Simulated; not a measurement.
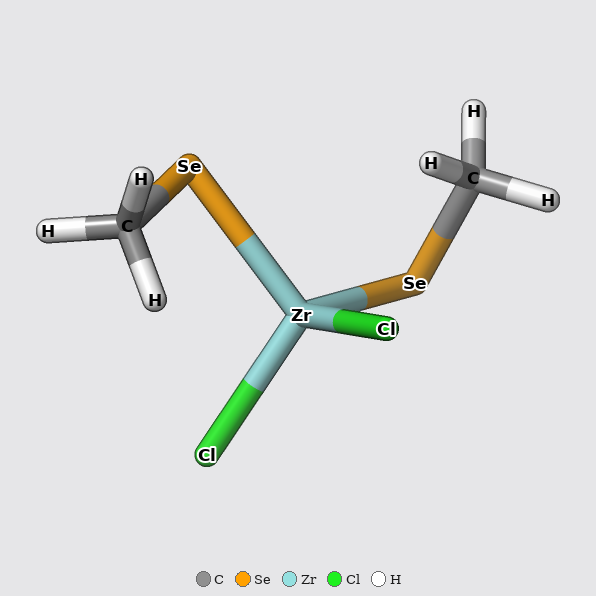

The structure as it stands in the input.

The calculation was set up as follows.

```yaml
crystal:
  periodic: [false, false, false]
  atoms:
    - {symbol: C, position_ang: [0.054191, -2.776030, 0.111811]}
    - {symbol: Se, position_ang: [-0.433935, -2.218363, -1.717229]}
    - {symbol: Zr, position_ang: [-0.724883, 0.094705, -0.769776]}
    - {symbol: Cl, position_ang: [-2.053226, 0.085105, 1.168559]}
    - {symbol: Cl, position_ang: [-1.616785, 1.498809, -2.403842]}
    - {symbol: Se, position_ang: [1.600445, 0.877726, -0.165225]}
    - {symbol: C, position_ang: [0.787147, 2.540231, 0.516279]}
    - {symbol: H, position_ang: [1.004306, -3.300663, 0.044496]}
    - {symbol: H, position_ang: [-0.729246, -3.426548, 0.491744]}
    - {symbol: H, position_ang: [0.182043, -1.931965, 0.796884]}
    - {symbol: H, position_ang: [1.262748, 3.374285, 0.005528]}
    - {symbol: H, position_ang: [-0.289976, 2.593962, 0.331744]}
    - {symbol: H, position_ang: [0.957172, 2.588745, 1.589037]}
basis:
  gaussian: {orbitals: def2-SVP}
hamiltonian: {xc: {name: r2SCAN}}
correlation: {method: rpa}
md: {timestep: 2 fs, n_steps: 50, ensemble: nve, temperature: 500, initial_velocities: maxwell_boltzmann, seed: 865}
```

Command:

```sh
dft run in.yaml --threads 4 --pin off --events-out ev --progress --plain --max-ram 66560MiB --backend cuda --devices 0, --max-vram 37GiB
```

Result:

```
Error: forces are implemented only for Hartree–Fock and Kohn–Sham states of molecules, for MP2, coupled cluster and FCI on these and for active spaces without a correction or with SC-NEVPT2: ask for no forces
```

The input was rejected before any iteration.

Timing: the calculation behind this (13 atoms in its input) lasted 0.15 s of wall time on one NVIDIA H100 GPU, with 4 threads of AMD EPYC 7R13. The host and GPU were shared, so the time is rough. The program was a development build.
